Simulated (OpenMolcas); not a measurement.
## A ladder of methods for GeH4O2 (SMILES [OH][GeH2][OH])

GeH4O2: 7 atoms, total charge 0, spin state singlet. SMILES: `[OH][GeH2][OH]`. The coordinates come from a PBE0-D4/def2-TZVP relaxation. This is one conformer, not always the lowest.

```xyz
7

O    -1.4913   -0.4160   -0.1739
Ge    0.0235    0.3770    0.3053
O     1.3474   -0.7989    0.4006
H    -1.6349   -0.4187   -1.1221
H     0.3634    1.4605   -0.7391
H    -0.1725    0.8631    1.7373
H     1.6256   -1.1352   -0.4538
```

Each level gives the HOMO–LUMO gap (eV). The values are calculated.

```json
{"level": "SVWN5/cc-pVDZ", "kind": "LDA", "program": "OpenMolcas", "value (eV)": "6.50", "CPU time": "24 s"}
{"level": "BLYP/cc-pVDZ", "kind": "GGA", "program": "OpenMolcas", "value (eV)": "6.43", "CPU time": "34 s"}
{"level": "PBE/cc-pVDZ", "kind": "GGA", "program": "OpenMolcas", "value (eV)": "6.55", "CPU time": "36 s"}
{"level": "revPBE/cc-pVDZ", "kind": "GGA", "program": "OpenMolcas", "value (eV)": "6.60", "CPU time": "32 s"}
{"level": "M06-L/cc-pVDZ", "kind": "meta-GGA", "program": "OpenMolcas", "value (eV)": "7.57", "CPU time": "39 s"}
{"level": "r2SCAN/cc-pVDZ", "kind": "meta-GGA", "program": "OpenMolcas", "value (eV)": "7.51", "CPU time": "40 s"}
{"level": "BHLYP/cc-pVDZ", "kind": "global hybrid", "program": "OpenMolcas", "value (eV)": "11.71", "CPU time": "33 s"}
{"level": "B2PLYP/cc-pVDZ", "kind": "double hybrid", "program": "OpenMolcas", "value (eV)": "12.01", "CPU time": "22 s"}
```

All-electron rows without a relativistic Hamiltonian named are non-relativistic. The values span 6.43 to 12.01 eV. Orbital gaps aren't excitation energies, and those of double hybrids come from the SCF part alone; they tend to grow with the share of exact exchange. CPU times are rough (shared hosts): they show what a rung costs within a factor of a few.

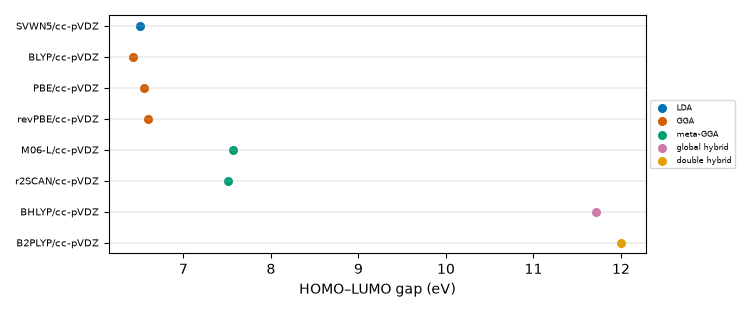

The values of the table, level by level.

Hardware used for the timed runs behind this: one thread of Intel Xeon Platinum 8259CL (Skylake/Cascade Lake). The machines were shared with other jobs.
